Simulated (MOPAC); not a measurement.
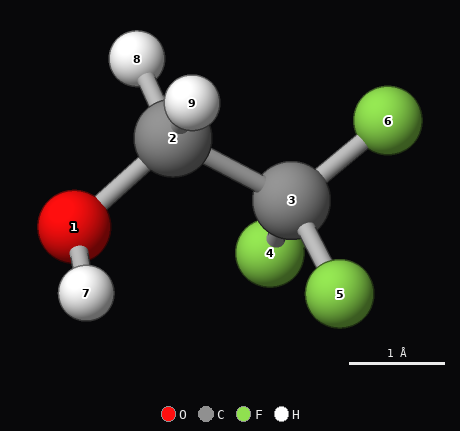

Fig. 1: The structure as given in the input (ball-and-stick view, seen at a tilt; atoms are numbered from 1 in the order of the input). Bond lengths as drawn: C–C 1.54 Å, C–F 1.33 Å, C–H 1.11 Å, C–O 1.40 Å and H–O 0.99 Å.

Single-point calculation, with input and output: C2H3F3O (charge +1)

System: C2H3F3O, charge +1, multiplicity 2.
Method: PM7-, unrestricted (MOPAC 23.2.5).

The geometry was optimised with PM7-.

## The program's output
```
MOPAC v23.2.5
PM7- CALCULATION RESULTS

 *  PM7        - The PM7 Hamiltonian to be used
 *  DOUBLET    - SPIN STATE DEFINED AS A DOUBLET
 *
 *
 *
 *                 CHARGE ON SYSTEM = +1
 *
 *
 *
 *  1SCF       - DO 1 SCF AND THEN STOP
 *  THREADS=1  - MULTI-THREADING NOT USED
 *  AUX        - OUTPUT AUXILIARY INFORMATION
 *  DISP       - PRINT DISPERSION AND HYDROGEN BOND ENERGIES
PM7- DOUBLET CHARGE=1 DISP 1SCF THREADS=1 AUX(PRECISION=6)
 PM7- energy

   ATOM   CHEMICAL          X               Y               Z
  NUMBER   SYMBOL      (ANGSTROMS)     (ANGSTROMS)     (ANGSTROMS)

     1       O          0.14951800  *  -1.50484500  *  -0.49882300  *
     2       C          0.19188500  *  -0.52933400  *   0.50081700  *
     3       C         -0.32890500  *   0.79396300  *  -0.10079600  *
     4       F         -1.49840800  *   0.67595400  *  -0.71846400  *
     5       F          0.49064900  *   1.31222100  *  -1.01492500  *
     6       F         -0.49986900  *   1.76441700  *   0.79524600  *
     7       H          0.87339500  *  -1.37928600  *  -1.15589900  *
     8       H         -0.49904500  *  -0.91904200  *   1.28127600  *
     9       H          1.20524900  *  -0.41662300  *   0.92921600  *

          CARTESIAN COORDINATES

    NO.       ATOM           X           Y           Z

     1         O          0.1495     -1.5048     -0.4988
     2         C          0.1919     -0.5293      0.5008
     3         C         -0.3289      0.7940     -0.1008
     4         F         -1.4984      0.6760     -0.7185
     5         F          0.4906      1.3122     -1.0149
     6         F         -0.4999      1.7644      0.7952
     7         H          0.8734     -1.3793     -1.1559
     8         H         -0.4990     -0.9190      1.2813
     9         H          1.2052     -0.4166      0.9292

           Empirical Formula: C2 H3 O F3  =     9 atoms

      MOLECULAR POINT GROUP   :   C1

 DOUBLET STATE CALCULATION

          UHF CALCULATION, NO. OF ALPHA ELECTRONS =   19
                           NO. OF BETA  ELECTRONS =   18

 -------------------------------------------------------------------------------
 PM7- DOUBLET CHARGE=1 DISP 1SCF THREADS=1 AUX(PRECISION=6)
 PM7- energy

     1SCF WAS SPECIFIED, SO BFGS WAS NOT USED
     SCF FIELD WAS ACHIEVED

                              PM7- CALCULATION

          FINAL HEAT OF FORMATION =         50.65700 KCAL/MOL =     211.94887 KJ/MOL

          TOTAL ENERGY            =     -45384.40001 KCAL/MOL = ELECTRONIC ENERGY + CORE-CORE REPULSION
          ENERGY OF ATOMS         =      45435.05701 KCAL/MOL
                              SUM =         50.65700 KCAL/MOL
          DISPERSION ENERGY       =          0.00000 KCAL/MOL
                              SUM =         50.65700 KCAL/MOL = FINAL HEAT OF FORMATION

          TOTAL ENERGY            =      -1968.05385 EV
          ELECTRONIC ENERGY       =      -5695.40845 EV
          CORE-CORE REPULSION     =       3727.35460 EV
          COSMO AREA              =        107.05 SQUARE ANGSTROMS
          COSMO VOLUME            =         93.31 CUBIC ANGSTROMS

          IONIZATION POTENTIAL    =         19.499564 EV
          ALPHA SOMO LUMO (EV)    =        -19.500 -6.864
          BETA  SOMO LUMO (EV)    =        -19.958-10.818
          NO. OF ALPHA ELECTRONS  =         19
          NO. OF BETA  ELECTRONS  =         18
          MOLECULAR WEIGHT        =        100.0403         POINT GROUP:  C1

          MOLECULAR DIMENSIONS (Angstroms)

            Atom       Atom       Distance
            H     7    F     6     3.94660
            H     8    F     5     3.33795
            H     9    F     4     3.04600

          SCF CALCULATIONS        =          1

          WALL-CLOCK TIME         =      0.016 SECONDS
          COMPUTATION TIME        =      0.014 SECONDS

   ATOM   CHEMICAL          X               Y               Z
  NUMBER   SYMBOL      (ANGSTROMS)     (ANGSTROMS)     (ANGSTROMS)

     1       O          0.14951800  *  -1.50484500  *  -0.49882300  *
     2       C          0.19188500  *  -0.52933400  *   0.50081700  *
     3       C         -0.32890500  *   0.79396300  *  -0.10079600  *
     4       F         -1.49840800  *   0.67595400  *  -0.71846400  *
     5       F          0.49064900  *   1.31222100  *  -1.01492500  *
     6       F         -0.49986900  *   1.76441700  *   0.79524600  *
     7       H          0.87339500  *  -1.37928600  *  -1.15589900  *
     8       H         -0.49904500  *  -0.91904200  *   1.28127600  *
     9       H          1.20524900  *  -0.41662300  *   0.92921600  *

                             CARTESIAN COORDINATES

   1    O        0.149518000    -1.504845000    -0.498823000
   2    C        0.191885000    -0.529334000     0.500817000
   3    C       -0.328905000     0.793963000    -0.100796000
   4    F       -1.498408000     0.675954000    -0.718464000
   5    F        0.490649000     1.312221000    -1.014925000
   6    F       -0.499869000     1.764417000     0.795246000
   7    H        0.873395000    -1.379286000    -1.155899000
   8    H       -0.499045000    -0.919042000     1.281276000
   9    H        1.205249000    -0.416623000     0.929216000

           Empirical Formula: C2 H3 O F3  =     9 atoms

      MOLECULAR POINT GROUP   :   C1

          ALPHA EIGENVALUES
 -47.73539 -47.33644 -47.29076 -42.41637 -33.80286 -29.11339 -26.66025 -25.22825
 -25.00073 -24.32215 -23.39087 -22.52153 -22.00813 -21.82984 -21.69140 -20.97500
 -20.69385 -20.41734 -19.49956  -6.86362  -4.97196  -3.55038  -3.36878  -3.18040
  -2.95820  -2.16785  -1.66624

           BETA EIGENVALUES
 -47.69891 -47.29647 -47.24913 -39.01660 -33.26427 -28.88023 -26.19724 -24.87450
 -24.71766 -24.00683 -22.93455 -21.99887 -21.81642 -21.71363 -21.00715 -20.69779
 -20.52744 -19.95834 -10.81787  -6.21589  -4.81079  -3.35545  -3.25131  -3.09946
  -2.94163  -2.07166  -1.63415

              NET ATOMIC CHARGES AND DIPOLE CONTRIBUTIONS

  ATOM NO.   TYPE          CHARGE      No. of ELECS.   s-Pop       p-Pop
    1          O           0.261262        5.7387     1.88361     3.85513
    2          C          -0.271369        4.2714     1.14158     3.12979
    3          C           0.475491        3.5245     1.15556     2.36895
    4          F          -0.105521        7.1055     1.97033     5.13519
    5          F          -0.125067        7.1251     1.97055     5.15451
    6          F          -0.071918        7.0719     1.97143     5.10049
    7          H           0.315294        0.6847     0.68471
    8          H           0.257629        0.7424     0.74237
    9          H           0.264200        0.7358     0.73580
 DIPOLE           X         Y         Z       TOTAL
 POINT-CHG.     3.321    -7.169     1.162     7.985
 HYBRID         0.220    -0.148    -0.341     0.432
 SUM            3.541    -7.316     0.820     8.170

          ATOMIC ORBITAL ELECTRON POPULATIONS

     Atom    s        px        py        pz
    1  O   1.88361   1.32707   1.27637   1.25169
    2  C   1.14158   1.22324   0.94315   0.96340
    3  C   1.15556   0.78398   0.78913   0.79584
    4  F   1.97033   1.37378   1.96258   1.79883
    5  F   1.97055   1.69590   1.84443   1.61418
    6  F   1.97143   1.95423   1.51676   1.62950
    7  H   0.68471
    8  H   0.74237
    9  H   0.73580

                    (SZ)    =    0.500000
                    (S**2)  =    0.757625

          ATOMIC ORBITAL SPIN POPULATIONS

    Atom   Total    s     px     py     pz
         Atomic
    1  O  0.8809  0.021  0.305  0.294  0.260
    2  C -0.0215 -0.010  0.014 -0.015 -0.011
    3  C  0.0878  0.015  0.010  0.052  0.011
    4  F  0.0156  0.000  0.004  0.007  0.004
    5  F  0.0119  0.000 -0.001  0.010  0.003
    6  F  0.0163  0.000  0.002  0.017 -0.002
    7  H -0.0395 -0.039
    8  H  0.0035  0.003
    9  H  0.0451  0.045

 *                    *
 * JOB ENDED NORMALLY *
 *                    *

 TOTAL JOB TIME:             0.03 SECONDS

 == MOPAC DONE ==
```

This output came from the following input.

## Input file (input.mop)
```
PM7- DOUBLET CHARGE=1 DISP 1SCF THREADS=1 AUX(PRECISION=6)
PM7- energy

O      0.149518 +1    -1.504845 +1    -0.498823 +1
C      0.191885 +1    -0.529334 +1     0.500817 +1
C     -0.328905 +1     0.793963 +1    -0.100796 +1
F     -1.498408 +1     0.675954 +1    -0.718464 +1
F      0.490649 +1     1.312221 +1    -1.014925 +1
F     -0.499869 +1     1.764417 +1     0.795246 +1
H      0.873395 +1    -1.379286 +1    -1.155899 +1
H     -0.499045 +1    -0.919042 +1     1.281276 +1
H      1.205249 +1    -0.416623 +1     0.929216 +1
```

Run as:
```bash
mopac input.mop
```

## Key numbers

- outcome: converged
- total energy: −72.324645 hartree
- dispersion energy: 0.000000 hartree
- heat of formation: 50.66 kcal/mol
- basis functions: 27
- ⟨S²⟩: 0.758
- hardware: 1 thread of Intel Xeon @ 2.50GHz (Skylake/Cascade Lake), 192 GiB of memory available, shared host
- peak memory: 0.087 GiB

MOPAC's energies along a path are heats of formation.
